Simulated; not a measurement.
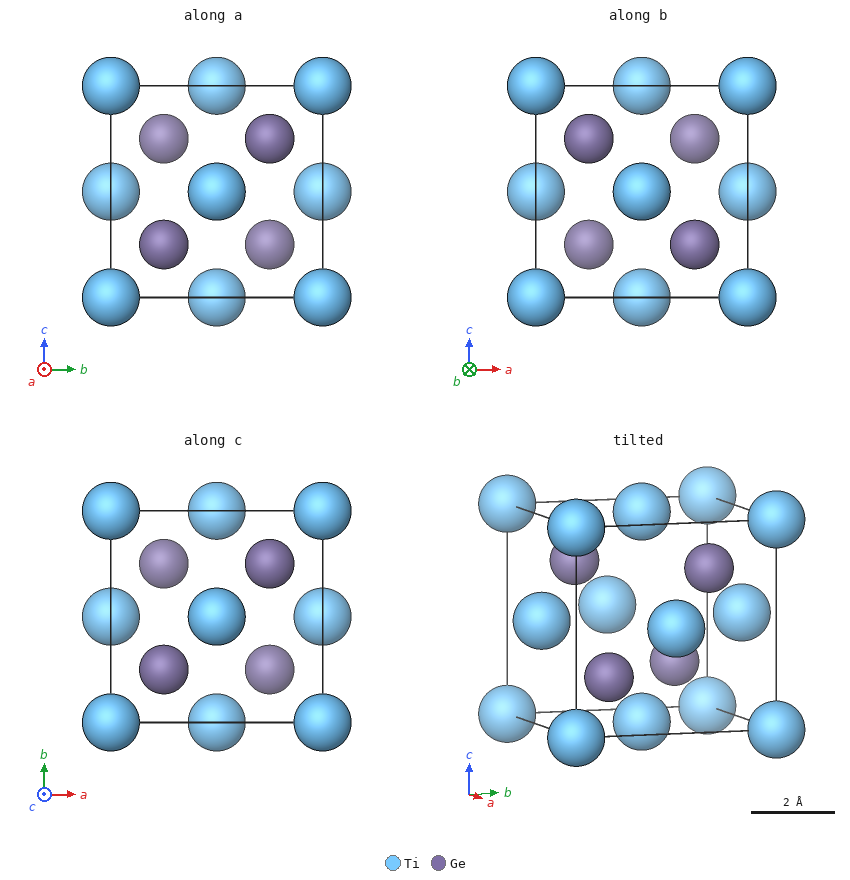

View along the a axis, along the b axis, along the c axis and slightly off an axis, drawn as a spheres-only model. The conventional unit cell is outlined; an atom on or near a face, edge or corner is repeated at each equivalent position.

Lattice parameters: a = 5.1451 Å, b = 5.1451 Å, c = 5.1451 Å, α = 90.000°, β = 90.000°, γ = 90.000°.

Convert the drawing into a CIF with its space group and independent sites.

Answer.
```cif
data_structure
_symmetry_space_group_name_H-M 'F -4 3 m'
_symmetry_Int_Tables_number 216
_cell_length_a 5.1451
_cell_length_b 5.1451
_cell_length_c 5.1451
_cell_angle_alpha 90.000
_cell_angle_beta 90.000
_cell_angle_gamma 90.000
_cell_volume 136.20
loop_
_atom_site_label
_atom_site_type_symbol
_atom_site_symmetry_multiplicity
_atom_site_Wyckoff_symbol
_atom_site_fract_x
_atom_site_fract_y
_atom_site_fract_z
_atom_site_occupancy
Ti1 Ti 4 a 0.0000 0.0000 0.0000 1
Ge1 Ge 4 d 0.2500 0.2500 0.7500 1
```

Its origin is a structure type filled with these elements by a generator (whether the compound takes this form wasn't checked). It was relaxed with the program, DFT PBEsol, scalar-relativistic, plane waves, PAW under a constraint or pressure on the cell, so some stress remains.

At this level of theory the cell isn't at rest (compressed, at 42 GPa), so its distances can differ from those at equilibrium, the more so the softer the solid.

Time and hardware: the PBEsol cell relaxation behind this (2 atoms in its input) took 31 s on one thread (processor not recorded). The program was a development build.
